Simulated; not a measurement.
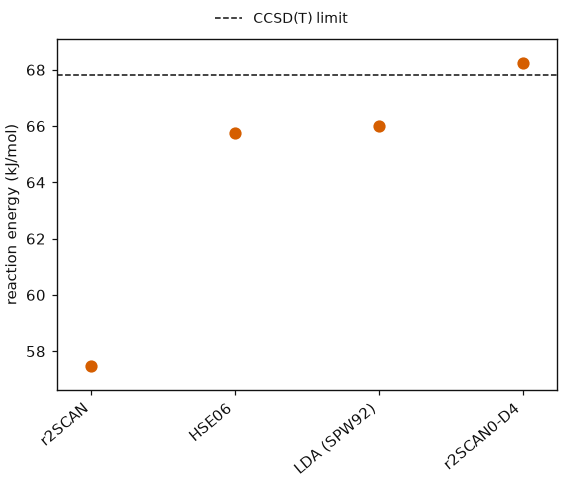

Electronic reaction energy of CH₅BOSi (B1CO[SiH2]1) → CH₅BOSi (B[SiH]1CO1) (SMILES in brackets) at several levels (functionals in def2-TZVPP unless a basis is named), isolated molecules at PBE0-D4 triple-zeta geometries, minima by their frequencies, no zero-point or thermal terms. The line is frozen-core CCSD(T) at the basis limit (MP2 extrapolated from triple and quadruple zeta, plus CCSD(T) less MP2 in a smaller set). No dispersion term is added to r2SCAN and HSE06.

Which level comes closest to the line (CCSD(T) limit), and which misses most?

Answer. Closest r2SCAN0-D4 (68.2 kJ/mol), against 67.8 kJ/mol; farthest r2SCAN (57.5 kJ/mol).

Give the values.

Answer.
```csv
level,kJ/mol,less CCSD(T) limit
r2SCAN,57.5,−10.3
HSE06,65.8,−2.1
LDA (SPW92),66.0,−1.8
r2SCAN0-D4,68.2,0.4
CCSD(T) limit,67.8,0.0
```
